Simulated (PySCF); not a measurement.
Geometry relaxation, with input and output: C2H10Si2

C2H10Si2, SMILES CC[SiH2][SiH3], computed with PBE0-D3(BJ)/def2-SVP geometry optimisation, gas phase (PySCF 2.14.0).

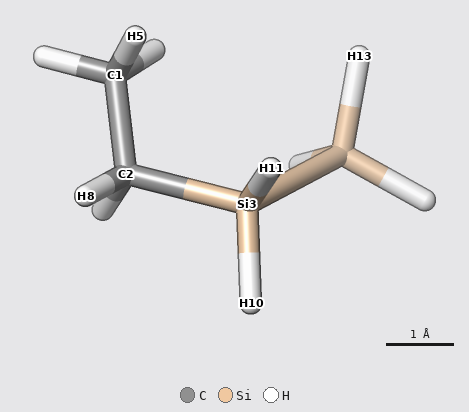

*The structure as given in the input (stick view, seen at a tilt; atoms are numbered from 1 in the order of the input).*

### Input
```
{"job": {"xc": "PBE0", "basis": "def2-SVP", "d3": "d3bj", "grid": 1, "shake": 0.01, "kind": "geom"}, "charge": 0, "multiplicity": 1}
C     -1.726250     0.135680    -0.185640
C     -1.086970    -0.431570     1.046130
Si     0.651450     0.268840     1.324280
Si     2.022440    -0.063300    -0.539560
H     -1.837370     1.235770    -0.109230
H     -2.750520    -0.243030    -0.334090
H     -1.152660    -0.059520    -1.082470
H     -1.694790    -0.223710     1.913010
H     -1.033970    -1.507830     0.965070
H      1.197760    -0.381390     2.552200
H      0.510700     1.689810     1.692300
H      1.782290    -1.382520    -1.139380
H      1.708600     0.922680    -1.609600
H      3.402130     0.024990    -0.220750
```

The first line tells a small driver script what to run in PySCF; the rest is the geometry in Å.

Hardware: 1 CPU thread, shared host.

Launched with:
```bash
OMP_NUM_THREADS=1 python <driver script> task.json out
```

### Log
```
step   0  E = -660.62242162  max force = 0.030303
step   1  E = -660.62804033  max force = 0.004244
step   2  E = -660.62821074  max force = 0.001434
step   3  E = -660.62824271  max force = 0.000383
step   4  E = -660.62826014  max force = 0.000497
step   5  E = -660.62829257  max force = 0.001178
step   6  E = -660.62832639  max force = 0.001422
step   7  E = -660.62836036  max force = 0.001024
step   8  E = -660.62838119  max force = 0.000380
step   9  E = -660.62838844  max force = 0.000285
optimisation converged
```

### Trajectory as extended XYZ (Å, eV, eV/Å), 10 frames, from step=0 to step=9
```
14
Properties=species:S:1:pos:R:3:forces:R:3 step=0 energy=-17976.45173
C    -1.7263    0.1357   -0.1856   -0.9511   0.8510   0.0514
C    -1.0870   -0.4316    1.0461    0.6627   0.2836  -0.3958
Si    0.6514    0.2688    1.3243   -0.3405  -0.4959   0.4815
Si    2.0224   -0.0633   -0.5396   -1.3307   0.2462  -0.2948
H    -1.8374    1.2358   -0.1092    0.0981  -0.1337  -0.0562
H    -2.7505   -0.2430   -0.3341    0.0450  -0.1288  -0.1058
H    -1.1527   -0.0595   -1.0825    0.3016  -0.1929  -0.6017
H    -1.6948   -0.2237    1.9130   -0.3554   0.1919   0.7589
H    -1.0340   -1.5078    0.9651    0.1621  -0.8137   0.0236
H     1.1978   -0.3814    2.5522    0.2515  -0.1201   0.0008
H     0.5107    1.6898    1.6923    0.0711   0.5176  -0.0949
H     1.7823   -1.3825   -1.1394   -0.1422  -0.5500  -0.1098
H     1.7086    0.9227   -1.6096   -0.0304   0.1866  -0.0622
H     3.4021    0.0250   -0.2208    1.5582   0.1582   0.4052
14
Properties=species:S:1:pos:R:3:forces:R:3 step=1 energy=-17976.60462
C    -2.0031    0.0882    0.0345    0.1592  -0.0124  -0.0825
C    -1.3486   -0.5035    1.2781   -0.0855  -0.1042   0.1847
Si    0.3910    0.1491    1.6417    0.0440   0.1319  -0.1411
Si    1.7695   -0.1338   -0.2419    0.2178  -0.0571   0.1128
H    -2.0886    1.1820    0.1060   -0.0134   0.0772   0.0036
H    -3.0155   -0.3108   -0.1229   -0.0473  -0.0313   0.0009
H    -1.4197   -0.1291   -0.8785   -0.0494  -0.0005   0.0727
H    -1.9662   -0.2974    2.1739    0.0483  -0.0451  -0.0881
H    -1.2868   -1.6053    1.2023    0.0035   0.0821  -0.0050
H     1.0146   -0.5555    2.8066   -0.0572  -0.0132   0.0175
H     0.3273    1.6158    1.9569    0.0110  -0.0438   0.0341
H     1.5355   -1.4979   -0.8167    0.0196   0.0112  -0.0284
H     1.4709    0.8814   -1.2968   -0.0324   0.0165  -0.0365
H     3.2308   -0.0178    0.1167   -0.2182  -0.0114  -0.0448
14
Properties=species:S:1:pos:R:3:forces:R:3 step=2 energy=-17976.60926
C    -1.9980    0.0909    0.0381    0.0137   0.0154  -0.0196
C    -1.3477   -0.5036    1.2825   -0.0290  -0.0123   0.0738
Si    0.3907    0.1545    1.6370    0.0270   0.0385  -0.0660
Si    1.7685   -0.1383   -0.2449    0.0429  -0.0215   0.0236
H    -2.0863    1.1869    0.1098   -0.0036  -0.0075   0.0019
H    -3.0104   -0.3117   -0.1215   -0.0054   0.0051  -0.0051
H    -1.4135   -0.1267   -0.8711   -0.0075  -0.0058   0.0040
H    -1.9653   -0.3033    2.1758    0.0041  -0.0111  -0.0123
H    -1.2823   -1.6027    1.2032    0.0124   0.0092  -0.0165
H     1.0014   -0.5545    2.8057   -0.0158  -0.0073   0.0165
H     0.3292    1.6176    1.9598    0.0108  -0.0070   0.0169
H     1.5425   -1.5017   -0.8242    0.0060   0.0052  -0.0086
H     1.4640    0.8748   -1.3036   -0.0177  -0.0068  -0.0043
H     3.2183   -0.0170    0.1131   -0.0379   0.0059  -0.0042
14
Properties=species:S:1:pos:R:3:forces:R:3 step=3 energy=-17976.61013
C    -1.9987    0.0937    0.0414   -0.0125   0.0027   0.0061
C    -1.3472   -0.5031    1.2852   -0.0083   0.0195   0.0046
Si    0.3927    0.1569    1.6333    0.0028  -0.0081  -0.0108
Si    1.7690   -0.1427   -0.2475   -0.0157  -0.0073  -0.0060
H    -2.0882    1.1894    0.1152    0.0012  -0.0044   0.0000
H    -3.0114   -0.3085   -0.1196    0.0023   0.0042   0.0017
H    -1.4150   -0.1229   -0.8681    0.0034  -0.0035  -0.0060
H    -1.9640   -0.3074    2.1791   -0.0038  -0.0022   0.0067
H    -1.2783   -1.6011    1.2008    0.0111  -0.0071  -0.0107
H     0.9975   -0.5539    2.8049   -0.0038  -0.0005   0.0033
H     0.3347    1.6186    1.9606    0.0098   0.0030   0.0036
H     1.5502   -1.5074   -0.8259    0.0024  -0.0007   0.0027
H     1.4549    0.8650   -1.3091   -0.0086  -0.0066  -0.0005
H     3.2146   -0.0115    0.1096    0.0197   0.0108   0.0054
14
Properties=species:S:1:pos:R:3:forces:R:3 step=4 energy=-17976.61060
C    -2.0011    0.0975    0.0454   -0.0157  -0.0023   0.0121
C    -1.3465   -0.5023    1.2865    0.0030   0.0255  -0.0248
Si    0.3950    0.1570    1.6301   -0.0096  -0.0212   0.0188
Si    1.7694   -0.1472   -0.2505   -0.0252   0.0019  -0.0131
H    -2.0909    1.1930    0.1221    0.0035  -0.0026  -0.0012
H    -3.0143   -0.3040   -0.1146    0.0034   0.0020   0.0041
H    -1.4196   -0.1172   -0.8658    0.0036  -0.0001  -0.0052
H    -1.9616   -0.3112    2.1823   -0.0026  -0.0015   0.0107
H    -1.2747   -1.5997    1.1966    0.0045  -0.0076  -0.0037
H     0.9973   -0.5540    2.8033    0.0013   0.0000  -0.0033
H     0.3410    1.6184    1.9591    0.0083   0.0055  -0.0043
H     1.5594   -1.5155   -0.8231    0.0029  -0.0045   0.0077
H     1.4436    0.8526   -1.3162   -0.0024  -0.0053  -0.0005
H     3.2139   -0.0021    0.1045    0.0250   0.0103   0.0027
14
Properties=species:S:1:pos:R:3:forces:R:3 step=5 energy=-17976.61149
C    -2.0087    0.1085    0.0568   -0.0128  -0.0076   0.0162
C    -1.3443   -0.5008    1.2885    0.0211   0.0230  -0.0606
Si    0.4009    0.1547    1.6229   -0.0229  -0.0266   0.0567
Si    1.7701   -0.1579   -0.2585   -0.0254   0.0145  -0.0156
H    -2.0972    1.2033    0.1421    0.0051   0.0019  -0.0020
H    -3.0236   -0.2907   -0.0983    0.0031  -0.0020   0.0062
H    -1.4345   -0.1006   -0.8606    0.0018   0.0045  -0.0006
H    -1.9536   -0.3211    2.1904    0.0009  -0.0018   0.0127
H    -1.2674   -1.5969    1.1846   -0.0102  -0.0046   0.0094
H     1.0008   -0.5554    2.7985    0.0065  -0.0025  -0.0131
H     0.3566    1.6165    1.9526    0.0035   0.0061  -0.0148
H     1.5856   -1.5380   -0.8103    0.0053  -0.0094   0.0134
H     1.4137    0.8175   -1.3370    0.0068  -0.0022  -0.0024
H     3.2127    0.0262    0.0878    0.0171   0.0067  -0.0055
14
Properties=species:S:1:pos:R:3:forces:R:3 step=6 energy=-17976.61240
C    -2.0199    0.1249    0.0740   -0.0049  -0.0079   0.0140
C    -1.3408   -0.4996    1.2900    0.0329   0.0096  -0.0731
Si    0.4089    0.1495    1.6140   -0.0246  -0.0170   0.0712
Si    1.7709   -0.1717   -0.2703   -0.0171   0.0211  -0.0115
H    -2.1044    1.2188    0.1724    0.0040   0.0053  -0.0014
H    -3.0376   -0.2701   -0.0720    0.0013  -0.0049   0.0055
H    -1.4581   -0.0754   -0.8531   -0.0008   0.0068   0.0040
H    -1.9403   -0.3352    2.2013    0.0041  -0.0009   0.0108
H    -1.2610   -1.5939    1.1680   -0.0230  -0.0002   0.0194
H     1.0094   -0.5589    2.7904    0.0083  -0.0068  -0.0184
H     0.3759    1.6125    1.9407   -0.0030   0.0039  -0.0188
H     1.6262   -1.5699   -0.7867    0.0077  -0.0107   0.0148
H     1.3721    0.7645   -1.3684    0.0122   0.0008  -0.0046
H     3.2098    0.0698    0.0595    0.0028   0.0009  -0.0118
14
Properties=species:S:1:pos:R:3:forces:R:3 step=7 energy=-17976.61333
C    -2.0335    0.1450    0.0958    0.0042  -0.0028   0.0056
C    -1.3363   -0.4996    1.2905    0.0310  -0.0103  -0.0526
Si    0.4180    0.1417    1.6038   -0.0138   0.0027   0.0513
Si    1.7719   -0.1863   -0.2849   -0.0036   0.0188  -0.0032
H    -2.1111    1.2377    0.2111    0.0005   0.0056   0.0007
H    -3.0552   -0.2439   -0.0372   -0.0007  -0.0053   0.0022
H    -1.4887   -0.0439   -0.8437   -0.0023   0.0056   0.0062
H    -1.9224   -0.3517    2.2135    0.0056   0.0027   0.0051
H    -1.2585   -1.5919    1.1491   -0.0265   0.0038   0.0209
H     1.0229   -0.5652    2.7786    0.0064  -0.0096  -0.0163
H     0.3946    1.6067    1.9238   -0.0086  -0.0004  -0.0127
H     1.6801   -1.6057   -0.7536    0.0071  -0.0073   0.0101
H     1.3255    0.6976   -1.4076    0.0103   0.0018  -0.0061
H     3.2036    0.1248    0.0205   -0.0096  -0.0052  -0.0112
14
Properties=species:S:1:pos:R:3:forces:R:3 step=8 energy=-17976.61390
C    -2.0407    0.1560    0.1088    0.0067   0.0025  -0.0017
C    -1.3335   -0.5009    1.2901    0.0151  -0.0195  -0.0143
Si    0.4225    0.1365    1.5984   -0.0002   0.0138   0.0108
Si    1.7726   -0.1924   -0.2937    0.0047   0.0094   0.0026
H    -2.1128    1.2481    0.2341   -0.0022   0.0025   0.0021
H    -3.0652   -0.2284   -0.0159   -0.0012  -0.0030  -0.0011
H    -1.5069   -0.0263   -0.8381   -0.0015   0.0026   0.0041
H    -1.9107   -0.3593    2.2200    0.0038   0.0064   0.0000
H    -1.2623   -1.5926    1.1410   -0.0162   0.0042   0.0118
H     1.0334   -0.5709    2.7694    0.0029  -0.0078  -0.0077
H     0.3997    1.6025    1.9133   -0.0078  -0.0029  -0.0008
H     1.7127   -1.6231   -0.7325    0.0030  -0.0024   0.0030
H     1.3033    0.6599   -1.4315    0.0030  -0.0007  -0.0039
H     3.1989    0.1563   -0.0037   -0.0102  -0.0050  -0.0050
14
Properties=species:S:1:pos:R:3:forces:R:3 step=9 energy=-17976.61409
C    -2.0425    0.1596    0.1139    0.0037   0.0030  -0.0037
C    -1.3323   -0.5022    1.2905    0.0008  -0.0146   0.0081
Si    0.4241    0.1344    1.5962    0.0054   0.0107  -0.0124
Si    1.7723   -0.1932   -0.2979    0.0048   0.0015   0.0029
H    -2.1119    1.2515    0.2431   -0.0028  -0.0002   0.0020
H    -3.0682   -0.2226   -0.0077   -0.0005  -0.0011  -0.0020
H    -1.5128   -0.0205   -0.8355    0.0001   0.0008   0.0007
H    -1.9054   -0.3598    2.2230    0.0014   0.0075  -0.0016
H    -1.2671   -1.5941    1.1413   -0.0045   0.0017   0.0030
H     1.0396   -0.5745    2.7635    0.0011  -0.0038  -0.0012
H     0.3977    1.6005    1.9101   -0.0034  -0.0025   0.0062
H     1.7244   -1.6281   -0.7246   -0.0005   0.0003  -0.0006
H     1.2965    0.6469   -1.4421   -0.0016  -0.0022  -0.0015
H     3.1966    0.1675   -0.0140   -0.0041  -0.0011   0.0000
```

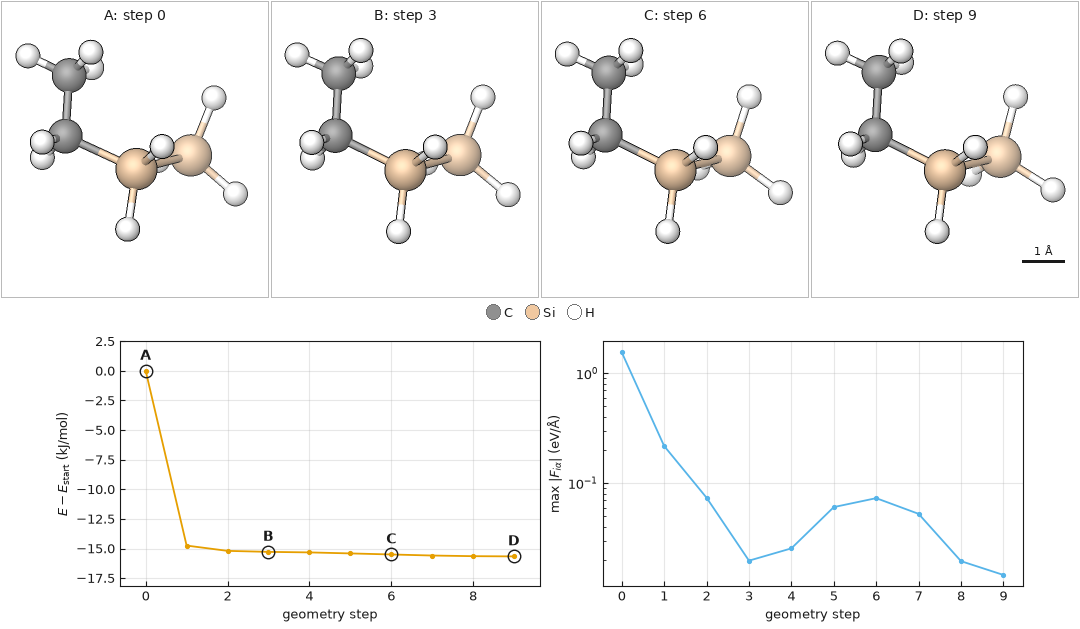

*Frames of the relaxation (ball-and-stick view, seen at a tilt) above the curves, on which the letters mark them (steps are counted from 0).*

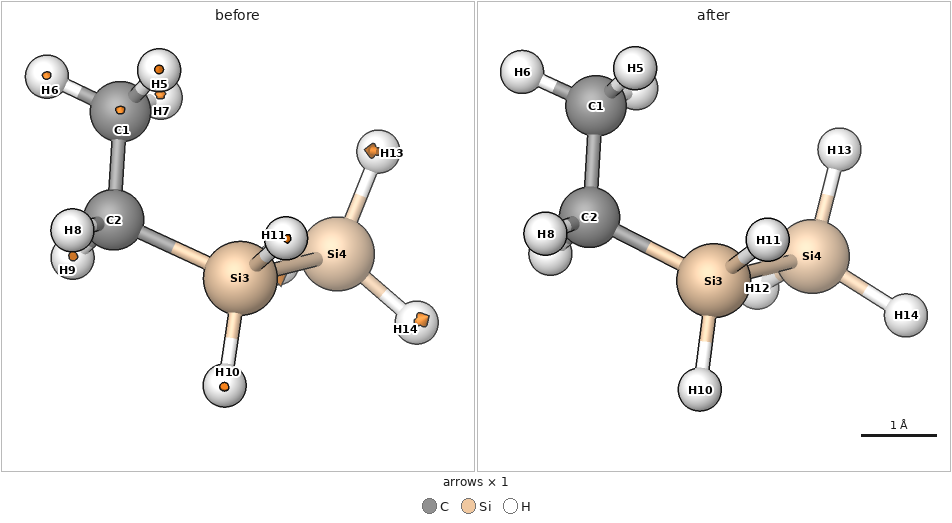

*Before (left) and after (right) the relaxation, at one scale (ball-and-stick view, seen at a tilt). The orange arrows give the displacements, at true length.*

Over 9 geometry steps the energy falls by 15.7 kJ/mol. The largest force component goes from 1.6 to 0.015 eV/Å. The largest move after the best rigid fit is that of H12, 0.33 Å. Largest moves by element: H 0.33 Å, C 0.11 Å, Si 0.05 Å. Among the contacts that change: Si4–H14 1.419 → 1.496 Å, C1–C2 1.499 → 1.525 Å, Si3–H11 1.475 → 1.499 Å, C1–H7 1.082 → 1.102 Å. Among the angles that change: Si4–Si3–H11 113.1° → 108.4°, H10–Si3–H11 104.4° → 107.9°, Si4–Si3–H10 112.3° → 109.1°. (Atoms are counted from 1 in the order of the input.)

### Key numbers

- outcome: converged
- total energy: −660.628388 hartree
- dipole moment: 1.03 D
- point group: C1
- wall time: 42 s
- peak memory: 0.47 GiB

Hardware: one thread of Arm Neoverse V1. The machine was shared with other jobs.
